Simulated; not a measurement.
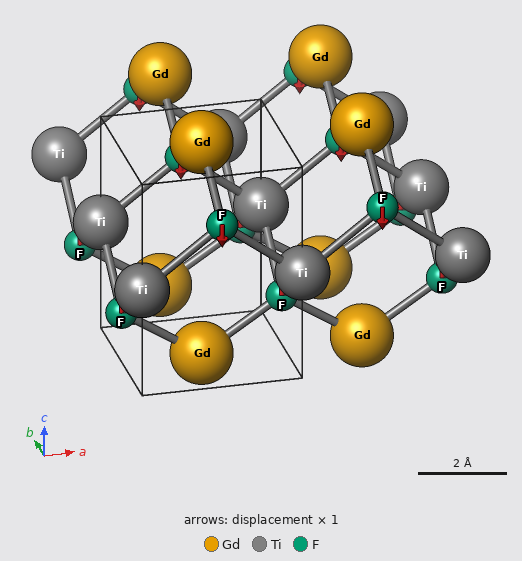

This is a relaxation of solid GdTiF2 (a generated structure, set up in P-4m2) (coarse preliminary run). The starting structure is drawn; red arrows show the displacements (the part carried along by the change of the cell is left out), at their true length.

Style: ball-and-stick. Shown: the cell of the calculation, repeated 2 × 2 × 1 with one cell outlined, from a free direction.

Method: DFT PBE, scalar-relativistic, plane waves, PAW. Set-up: plane-wave cutoff 420 eV; k-point mesh 4 × 4 × 4; occupations gaussian; smearing width 0.1 eV; collinear spin; cell and atoms relaxed; force threshold 0.04 eV/Å; at most 70 steps.

Question: Which element moves most?

Answer: Fluorine: up to 0.57 Å, against 0.00 Å for gadolinium.

Question: What did the optimiser do to the structure, and how much energy did it gain?

Answer: After 6 accepted moves (8 points after the start) the energy has fallen by 83.2 meV per atom. The largest force component goes from 0.67 to 0.0012 eV/Å. Pressure: 3.23 GPa at the start and −0.19 GPa at the end. The line search rejected the trial step at point 5 of the run, counted from 0. The SCF was repeated once at an unchanged geometry on a basis and grid sized afresh for the cell, which shifted the energy by 1.2 meV per atom at most. The largest moves relative to the cell, 0.57 Å, are those of F atoms. Gd and Ti stay in place. The volume changes by −3.8 %, with a = b 3.766 → 3.731 Å (−0.9 %), c 5.294 → 5.189 Å (−2.0 %). Among the contacts that change: F–Gd 2.249 → 2.577 Å, F–Ti 2.357 → 2.036 Å. Bond angles that change, for instance: Ti–F–Ti 106.1° → 132.7°, F–Ti–F 106.1° → 132.7°, Gd–F–Gd 113.7° → 92.7°. The space group stays P-4m2 (No. 115).

Limits of the set-up: the k-point mesh may be coarse for a cell with partly filled bands.

Cost: the PBE cell relaxation behind this (4 atoms in its input) took 4 min (wall time) on one thread of Intel Xeon at 2.5 GHz (Skylake/Cascade Lake), with a peak memory of 0.41 GiB. Launch command: `dft run input.yaml --threads 1 --pin off --max-ram 2560MiB --backend cpu --events-out ev --progress --plain --runs-dir out`. The host was shared, so the time is rough. The program was a development build.
